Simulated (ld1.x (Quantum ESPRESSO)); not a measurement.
## Pseudopotential generation, with input and output: Au

- system: gold (Au, Z = 79), core [Kr] 4d10 4f14 5s2, reference valence 5p6 5d10 6s1 6p0, valence charge 17.
- method: RRKJ potential, PBE, fully relativistic, made with ld1.x (Quantum ESPRESSO) 7.5

What the run reported:

- outcome: ended with an error
- hardware: 1 CPU thread, shared host

What went wrong:

The generator stopped with the message “compute_phi: phi has nodes before r_c”. In words: the RRKJ expansion in Bessel functions gave a pseudo-wave with a node inside its radius.

Input:
```
 &input
   title='Au', zed=79., rel=2, dft='PBE', iswitch=3,
   config='[Xe] 4f14 5d10 6s1 6p0', rel_dist='average',
   nld=5, rlderiv=2.35, eminld=-6.0, emaxld=5.0, deld=0.02
 /
 &inputp
   pseudotype=2, tm=.false., lloc=2,
   nlcc=.false.,
   file_pseudopw='Au.UPF', file_wfcaegen='ae.wfc', file_wfcncgen='nc.wfc', file_beta='beta', file_chi='chi'
 /
3
6S  1  0   1.00   0.00  2.15  2.15  0.0
5P  2  1   6.00   0.00  1.70  1.70  0.0
5D  3  2  10.00   0.00  1.90  1.90  0.0
 &test
   configts(1)='5p6 5d10 6s1 6p0'
 /
```

Command:
```bash
ld1.x < Au.in > Au.out
```

Log:
```
     Program LD1 v.7.5
 state nlj           5           2   1.5000000000000000       not converged
 state nlj           5           2   2.5000000000000000       not converged
 state nlj           5           1  0.50000000000000000       not converged
 state nlj           5           1   1.5000000000000000       not converged
 state nlj           4           3   2.5000000000000000       not converged
 state nlj           4           3   3.5000000000000000       not converged
 state nlj           5           2   1.5000000000000000       not converged
 state nlj           5           2   2.5000000000000000       not converged
 state nlj           6           0  0.50000000000000000       not converged
 state nlj           6           1  0.50000000000000000       not converged
 state nlj           6           1   1.5000000000000000       not converged
 classical turning point too close to mesh           6           1           1
 classical turning point too close to mesh           6           1          -2
     --------------------------- All-electron run ----------------------------

     Au
     dirac relativistic calculation

     atomic number is 79.00
     dft =PBE   lsd =0 sic =0 latt =0  beta=0.20 tr2=1.0E-14
     Exchange-correlation= PBE
                           (   1   4   3   4   0   0   0)
     mesh =1279 r(mesh) = 100.03820 a.u. xmin = -7.00 dx = 0.01250
     1 Ry =  13.60569312 eV, c = 137.03599908

     n l j   nl                  e(Ry)          e(Ha)          e(eV)
     Spin orbit split results
     1 0 0.5 1S 1( 2.00)     -5928.1445     -2964.0723    -80656.5149
     2 0 0.5 2S 1( 2.00)     -1045.0861      -522.5431    -14219.1209
     2 1 0.5 2P 1( 2.00)     -1002.0067      -501.0034    -13632.9957
     2 1 1.5 2P 1( 4.00)      -867.0696      -433.5348    -11797.0835
     3 0 0.5 3S 1( 2.00)      -246.6382      -123.3191     -3355.6834
     3 1 0.5 3P 1( 2.00)      -227.3068      -113.6534     -3092.6671
     3 1 1.5 3P 1( 4.00)      -197.5295       -98.7648     -2687.5258
     4 0 0.5 4S 1( 2.00)       -53.5305       -26.7653      -728.3202
     4 1 0.5 4P 1( 2.00)       -45.2909       -22.6455      -616.2144
     4 1 1.5 4P 1( 4.00)       -38.1505       -19.0753      -519.0642
     3 2 1.5 3D 1( 4.00)      -165.5082       -82.7541     -2251.8534
     3 2 2.5 3D 1( 6.00)      -159.1098       -79.5549     -2164.7998
     5 0 0.5 5S 1( 2.00)        -7.9458        -3.9729      -108.1082
     5 1 0.5 5P 1( 2.00)        -5.2786        -2.6393       -71.8187
     5 1 1.5 5P 1( 4.00)        -4.0678        -2.0339       -55.3458
     4 2 1.5 4D 1( 4.00)       -24.6898       -12.3449      -335.9221
     4 2 2.5 4D 1( 6.00)       -23.3603       -11.6802      -317.8337
     4 3 2.5 4F 1( 6.00)        -6.1019        -3.0510       -83.0210
     4 3 3.5 4F 1( 8.00)        -5.8218        -2.9109       -79.2100
     5 2 1.5 5D 1( 4.00)        -0.5760        -0.2880        -7.8366
     5 2 2.5 5D 1( 6.00)        -0.4639        -0.2319        -6.3111
     6 0 0.5 6S 1( 1.00)        -0.4248        -0.2124        -5.7801
     6 1 0.5 6P 1( 0.00)        -0.0849        -0.0425        -1.1552
     6 1 1.5 6P 1( 0.00)        -0.0488        -0.0244        -0.6637
     Averaged results
     1 0     1S 1( 2.00)     -5928.1445     -2964.0723    -80656.5149
     2 0     2S 1( 2.00)     -1045.0861      -522.5431    -14219.1209
     2 1     2P 1( 6.00)      -912.0487      -456.0243    -12409.0542
     3 0     3S 1( 2.00)      -246.6382      -123.3191     -3355.6834
     3 1     3P 1( 6.00)      -207.4553      -103.7276     -2822.5729
     4 0     4S 1( 2.00)       -53.5305       -26.7653      -728.3202
     4 1     4P 1( 6.00)       -40.5306       -20.2653      -551.4476
     3 2     3D 1(10.00)      -161.6692       -80.8346     -2199.6212
     5 0     5S 1( 2.00)        -7.9458        -3.9729      -108.1082
     5 1     5P 1( 6.00)        -4.4714        -2.2357       -60.8368
     4 2     4D 1(10.00)       -23.8921       -11.9461      -325.0691
     4 3     4F 1(14.00)        -5.9419        -2.9709       -80.8433
     5 2     5D 1(10.00)        -0.5087        -0.2544        -6.9213
     6 0     6S 1( 1.00)        -0.4248        -0.2124        -5.7801
     6 1     6P 1( 0.00)        -0.0608        -0.0304        -0.8276

     final scf error:  3.9E-15 reached in  49 iterations

     Etot =  -38096.206402 Ry,  -19048.103201 Ha, -518325.293454 eV

     Ekin =   43785.087880 Ry,   21892.543940 Ha,  595726.469065 eV
     Encl =  -95978.078302 Ry,  -47989.039151 Ha,-1305848.279917 eV
     Eh   =   14827.795615 Ry,    7413.897808 Ha,  201742.436829 eV
     Exc  =    -731.011595 Ry,    -365.505797 Ha,   -9945.919430 eV

     normalization and overlap integrals

     s(1S/1S) =  1.000000  <r> =   0.0169  <r2> =    0.0004  r(max) =   0.0104
     s(2S/2S) =  1.000000  <r> =   0.0704  <r2> =    0.0059  r(max) =   0.0604
     s(2P/2P) =  1.000000  <r> =   0.0580  <r2> =    0.0042  r(max) =   0.0447
     s(2P/2P) =  1.000000  <r> =   0.0665  <r2> =    0.0054  r(max) =   0.0520
     s(3S/3S) =  1.000000  <r> =   0.1833  <r2> =    0.0386  r(max) =   0.1704
     s(3P/3P) =  1.000000  <r> =   0.1736  <r2> =    0.0352  r(max) =   0.1581
     s(3P/3P) =  1.000000  <r> =   0.1893  <r2> =    0.0416  r(max) =   0.1726
     s(4S/4S) =  1.000000  <r> =   0.4069  <r2> =    0.1870  r(max) =   0.3841
     s(4P/4P) =  1.000000  <r> =   0.4094  <r2> =    0.1909  r(max) =   0.3793
     s(4P/4P) =  1.000000  <r> =   0.4434  <r2> =    0.2236  r(max) =   0.4140
     s(3D/3D) =  1.000000  <r> =   0.1648  <r2> =    0.0319  r(max) =   0.1361
     s(3D/3D) =  1.000000  <r> =   0.1696  <r2> =    0.0336  r(max) =   0.1395
     s(5S/5S) =  1.000000  <r> =   0.9279  <r2> =    0.9667  r(max) =   0.8441
     s(5P/5P) =  1.000000  <r> =   1.0041  <r2> =    1.1406  r(max) =   0.8986
     s(5P/5P) =  1.000000  <r> =   1.1038  <r2> =    1.3808  r(max) =   0.9807
     s(4D/4D) =  1.000000  <r> =   0.4519  <r2> =    0.2362  r(max) =   0.4038
     s(4D/4D) =  1.000000  <r> =   0.4631  <r2> =    0.2479  r(max) =   0.4140
     s(4F/4F) =  1.000000  <r> =   0.4953  <r2> =    0.2974  r(max) =   0.3746
     s(4F/4F) =  1.000000  <r> =   0.5023  <r2> =    0.3060  r(max) =   0.3793
     s(5D/5D) =  1.000000  <r> =   1.5707  <r2> =    2.9799  r(max) =   1.1979
     s(5D/5D) =  1.000000  <r> =   1.6569  <r2> =    3.3460  r(max) =   1.2282
     s(6S/6S) =  1.000000  <r> =   2.8669  <r2> =    9.5073  r(max) =   2.3234
     s(6P/6P) =  1.000000  <r> =   4.4433  <r2> =   23.9471  r(max) =   3.2157
     s(6P/6P) =  1.000000  <r> =   5.3237  <r2> =   34.6520  r(max) =   3.8789

     ------------------------ End of All-electron run ------------------------

     --------------------- Generating NC pseudopotential ---------------------

      Generating local pot.: lloc=2, j= 1.50, matching radius rcloc =   1.9000

      Generating local pot.: lloc=2, j= 2.50, matching radius rcloc =   1.9000

     Fully relativistic calculation: |psi|^2

     Wfc 6S LC norm =  0.99994105 SC norm =  0.00005576 missing  0.00000318

     Wfc 5P LC norm =  0.99950042 SC norm =  0.00049955 missing  0.00000003

     Wfc 5P LC norm =  0.99958008 SC norm =  0.00041974 missing  0.00000018

      Wfc   6S  rcut= 2.129  Estimated cut-off energy=       26.90 Ry
     l=   0 Node at 0.71752474
      This function has    1 nodes for 0 < r <    2.129

 %%%%%%%%%%%%%%%%%%%%%%%%%%%%%%%%%%%%%%%%%%%%%%%%%%%%%%%%%%%%%%%%%%%%%%%%%%%%%%
     Error in routine compute_phi (1):
     phi has nodes before r_c
 %%%%%%%%%%%%%%%%%%%%%%%%%%%%%%%%%%%%%%%%%%%%%%%%%%%%%%%%%%%%%%%%%%%%%%%%%%%%%%

     stopping ...
```

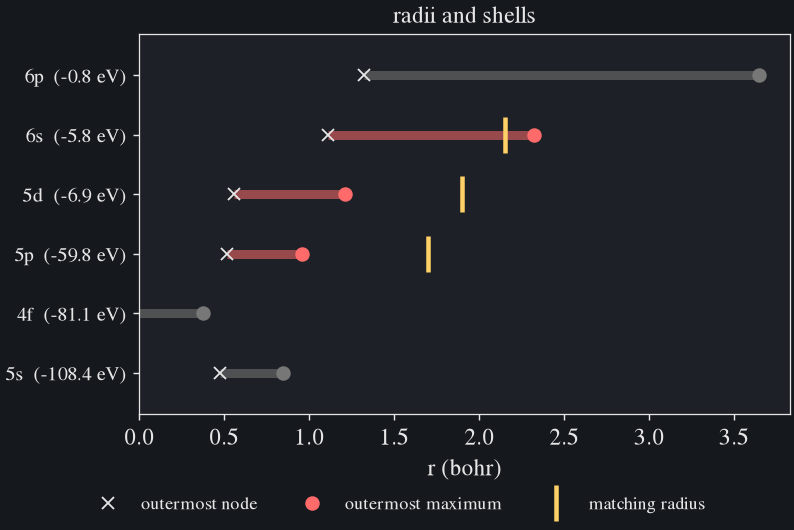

**Figure 1.** Outer shells of the all-electron reference atom: each bar runs from the outermost node (or the nucleus) to the outermost maximum of u(r); the tick is the radius chosen for the pseudo-wave. Shells without a tick have no pseudo-wave of their own. Levels, nodes and maxima are from ld1.x, scalar-relativistic.

- Radii against the shells: 5p: 1.70 bohr, outside the maximum; 5d: 1.90 bohr, outside the maximum; 6s: 2.15 bohr, between node and maximum.

The calculation behind this lasted 0.35 s of wall time on one thread (processor not recorded).
